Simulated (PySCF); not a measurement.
# C₄H₁₂NbS₄: ligand-field states

What do calculations give for the ligand-field states of C₄H₁₂NbS₄ (`C[S][Nb]([S]C)([S]C)[S]C`)?

Computed with PySCF 2.14.0 and routines of our own; the level stands in each step. Atoms count from 0.

## (1) The starting structure

21 atoms, charge 0, states of the metal's open shell are computed; geometry from: GFN2-xTB, shaken.

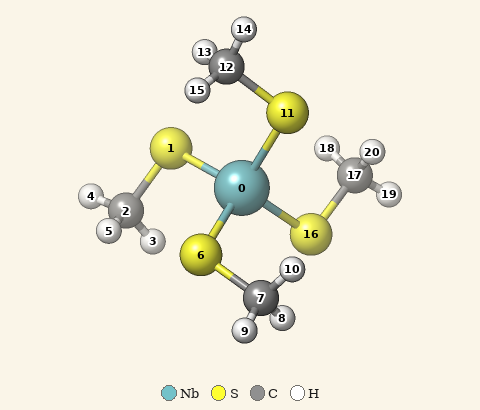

The starting geometry (niobium teal, sulfur yellow, carbon grey, hydrogen white); sticks join atoms by distance alone.

## (2) Optimising the geometry at B3LYP-D3(BJ)/def2-SVP

The job: settings as JSON, then the geometry in Å.

```
{"job": {"xc": "B3LYP", "basis": "def2-SVP", "d3": "d3bj", "grid": 1, "maxiter": 40, "kind": "geom"}, "charge": 0, "metal": "Nb", "open_shell": "d1"}
Nb     0.011530     0.015720    -0.011180
S     -0.046050    -0.136730     2.352500
C      1.335310    -1.257640     2.728420
H      1.096480    -2.240090     2.299400
H      1.403870    -1.377280     3.816380
H      2.268510    -0.889440     2.320850
S      2.223300     0.161220    -0.821940
C      2.105450    -0.351570    -2.533160
H      1.683130    -1.336340    -2.615220
H      3.102580    -0.332000    -2.956400
H      1.455360     0.377310    -3.077060
S     -1.180590     1.958050    -0.760260
C     -0.653470     3.233650     0.435540
H     -0.907970     2.889540     1.451270
H     -1.212110     4.131060     0.218100
H      0.397050     3.393280     0.344970
S     -1.028860    -1.927080    -0.846960
C     -2.813760    -1.614800    -0.629310
H     -3.007270    -1.514540     0.426750
H     -3.331240    -2.435300    -1.067520
H     -3.044980    -0.704210    -1.164670
```

Command:

```sh
OMP_NUM_THREADS=1 python lf_run.py task.json out
```

One launch serves the whole session: the jobs run in the order shown.

What it wrote:

```text
step   0  E = -1809.04882499  max force = 0.024533
step   1  E = -1809.05671413  max force = 0.005864
step   2  E = -1809.05735874  max force = 0.002366
step   3  E = -1809.05757928  max force = 0.000904
step   4  E = -1809.05758210  max force = 0.000758
step   5  E = -1809.05757702  max force = 0.000370
step   6  E = -1809.05757225  max force = 0.000172
step   7  E = -1809.05756966  max force = 0.000137
optimisation converged
```

Run time: 14 min. Hardware: 1 thread of Arm Neoverse N1, shared host; peak memory 0.93 GiB.

Along the way:

| step | energy from step 0 (eV) | largest force component (eV/Å) |
| --- | --- | --- |
| 0 | 0.0000 | 1.2615 |
| 1 | -0.2147 | 0.3015 |
| 2 | -0.2322 | 0.1217 |
| 3 | -0.2382 | 0.0465 |
| 4 | -0.2383 | 0.0390 |
| 5 | -0.2382 | 0.0190 |
| 6 | -0.2380 | 0.0088 |
| 7 | -0.2380 | 0.0070 |

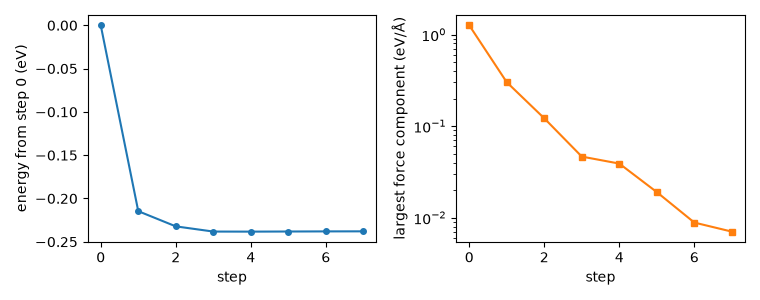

Energy and force, step by step.

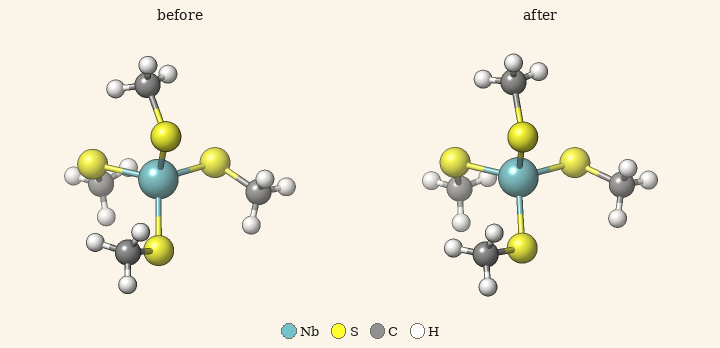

The geometry before (left) and after (right).

Distances of close pairs at the start and the end, largest changes first:

| bond | before (Å) | after (Å) | change (Å) |
| --- | --- | --- | --- |
| S6–C7 | 1.790 | 1.846 | +0.056 |
| Nb0–S11 | 2.399 | 2.352 | -0.047 |
| C17–H19 | 1.064 | 1.099 | +0.034 |
| C12–H15 | 1.066 | 1.098 | +0.032 |
| S1–C2 | 1.818 | 1.847 | +0.028 |
| C7–H8 | 1.075 | 1.098 | +0.024 |
| Nb0–S1 | 2.369 | 2.347 | -0.022 |
| S16–C17 | 1.825 | 1.846 | +0.021 |

The end geometry stands in the next job.

| at the end point | value |
| --- | --- |
| point group (found at 0.08 Å tolerance) | C1 |
| rotational constants (GHz, main isotopes) | 0.552, 0.529, 0.521 |
| dipole moment (D) | 0.16 |
| ⟨S²⟩ | 0.757 |

## (3) Ligand-field states: state-averaged CASSCF

The job: settings as JSON, then the geometry in Å.

```
{"job": {"kind": "lf", "basis": {"metal": "x2c-TZVPall", "ligand": "x2c-SVPall"}, "nevpt": true, "tol": 5}, "charge": 0, "metal": "Nb", "open_shell": "d1"}
Nb     0.000000     0.000000     0.000000
S      1.374882     1.349563     1.340766
C      2.625736     0.218337     2.092985
H      2.127081    -0.498605     2.759286
H      3.323656     0.835231     2.675941
H      3.174918    -0.322455     1.310766
S      1.366028    -1.387902    -1.307305
C      0.257739    -2.685884    -2.011721
H     -0.250165    -3.235066    -1.207740
H      0.884641    -3.377183    -2.592008
H     -0.486051    -2.224125    -2.675046
S     -1.370224     1.368317    -1.334803
C     -0.221491     2.596207    -2.098582
H      0.333014     3.141981    -1.323544
H     -0.830398     3.301306    -2.681153
H      0.482283     2.083346    -2.768148
S     -1.341165    -1.386395     1.330483
C     -2.536471    -0.278130     2.196675
H     -1.994472     0.394226     2.875450
H     -3.216268    -0.915277     2.779220
H     -3.114100     0.309978     1.471279
```

Method: state-averaged CASSCF of the metal d shell, SC-NEVPT2 on the averaged canonical orbitals, state-interaction spin-orbit coupling.

What it wrote:

```text
basis functions 251, electrons 141, active (1e, 5o)
stage 1: DIIS on the effective Fock matrix, level shift 0.30
cycle   1  E = -5569.5348784837  dE = -5.570e+03  max|g| = 1.498e-01
cycle   2  E = -5569.6624924104  dE = -1.276e-01  max|g| = 7.717e-02
cycle   3  E = -5569.6812928444  dE = -1.880e-02  max|g| = 6.557e-02
cycle   4  E = -5569.6923232694  dE = -1.103e-02  max|g| = 1.697e-02
cycle   5  E = -5569.6950409579  dE = -2.718e-03  max|g| = 1.127e-02
cycle   6  E = -5569.6958804453  dE = -8.395e-04  max|g| = 6.139e-03
cycle   7  E = -5569.6961964685  dE = -3.160e-04  max|g| = 3.622e-03
cycle   8  E = -5569.6962919559  dE = -9.549e-05  max|g| = 2.194e-03
cycle   9  E = -5569.6963164166  dE = -2.446e-05  max|g| = 1.296e-03
cycle  10  E = -5569.6963221420  dE = -5.725e-06  max|g| = 7.792e-04
cycle  11  E = -5569.6963235643  dE = -1.422e-06  max|g| = 4.443e-04
cycle  12  E = -5569.6963240014  dE = -4.371e-07  max|g| = 2.720e-04
cycle  13  E = -5569.6963241695  dE = -1.681e-07  max|g| = 1.646e-04
cycle  14  E = -5569.6963242191  dE = -4.958e-08  max|g| = 1.084e-04
cycle  15  E = -5569.6963242333  dE = -1.426e-08  max|g| = 7.868e-05
cycle  16  E = -5569.6963242392  dE = -5.817e-09  max|g| = 5.284e-05
cycle  17  E = -5569.6963242417  dE = -2.508e-09  max|g| = 3.672e-05
cycle  18  E = -5569.6963242428  dE = -1.141e-09  max|g| = 2.439e-05
cycle  19  E = -5569.6963242433  dE = -4.820e-10  max|g| = 1.534e-05
cycle  20  E = -5569.6963242435  dE = -1.673e-10  max|g| = 1.115e-05
cycle  21  E = -5569.6963242435  dE = -8.095e-11  max|g| = 8.006e-06
converged average energy = -5569.6963242435

 mult deg   label        CASSCF/cm-1   NEVPT2/cm-1
   2   1   2E                  0.0           0.0
   2   1   2E               9183.5       11624.8
   2   1   2T2             15893.6       17411.1
   2   1   2T2             16153.7       17692.2
   2   1   2T2             19488.0       21767.4

spin-orbit levels / cm-1
      0.00  x2  2E 1.00
  11593.59  x2  2E 0.99
  17448.48  x2  2T2 0.98
  17734.82  x2  2T2 0.98
  21793.31  x2  2T2 1.00
```

It took 78 s on 1 thread of Arm Neoverse N1, shared host; peak memory 0.88 GiB.

Warnings kept with the result: strongly covalent, metal-shell active space is small for this complex.

Key values:

| quantity | value |
| --- | --- |
| spin-orbit constant ζ | 371 cm⁻¹ |

Powder susceptibility:

| T (K) | χT (cm³ K/mol) | μ(eff) |
| --- | --- | --- |
| 2 | 0.354 | 1.68 |
| 5 | 0.354 | 1.68 |
| 10 | 0.354 | 1.68 |
| 20 | 0.355 | 1.68 |
| 30 | 0.355 | 1.68 |
| 50 | 0.355 | 1.69 |
| 75 | 0.356 | 1.69 |
| 100 | 0.356 | 1.69 |
| 150 | 0.357 | 1.69 |
| 200 | 0.358 | 1.69 |
| 250 | 0.360 | 1.70 |
| 300 | 0.361 | 1.70 |

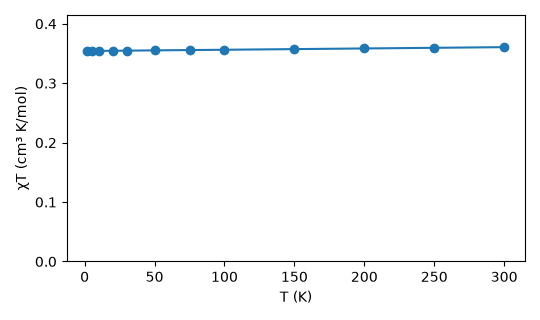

χT against temperature.

Orbitals, density, ELF and potential are computed afterwards from the orbital file.

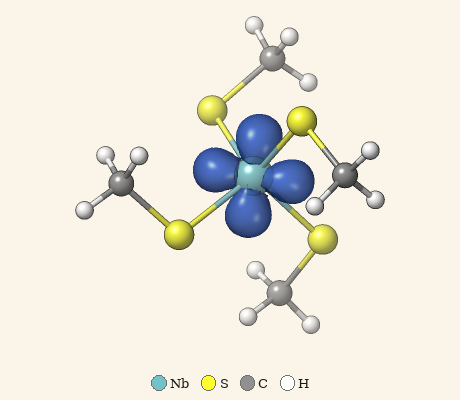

Spin density at ±0.06 e/Å³ (alpha excess blue, beta excess red).

In these pictures sticks join atoms by distance alone, so bonds to metals can be missing or extra.

## (4) Results

| quantity | value |
| --- | --- |
| point group | C1 |
| rotational constants (main isotopes) | 0.55, 0.53, 0.52 GHz |
| spin-orbit constant ζ (step 3, state-averaged CASSCF) | 371 cm⁻¹ |
| ground multiplicity, μ(eff) at 300 K (step 3, 4 donors at 2.34 to 2.35 Å) | 2, 1.70 μB |

**Reading.** Relaxing lowered the energy by 0.238 eV in 7 steps; the close pair that moved most is S6–C7, from 1.790 to 1.846 Å. In step 3 ζ is 52 % of the free ion's 721 cm⁻¹: an effective value, diluted by mixing with the ligands. In step 3, χT goes from 0.35 at 2 K to 0.36 cm³ K/mol at 300 K: nearly flat, so one level governs the whole range. The bonding is strongly covalent, and an active space of the metal's shell alone is small for it, so these values are rough.
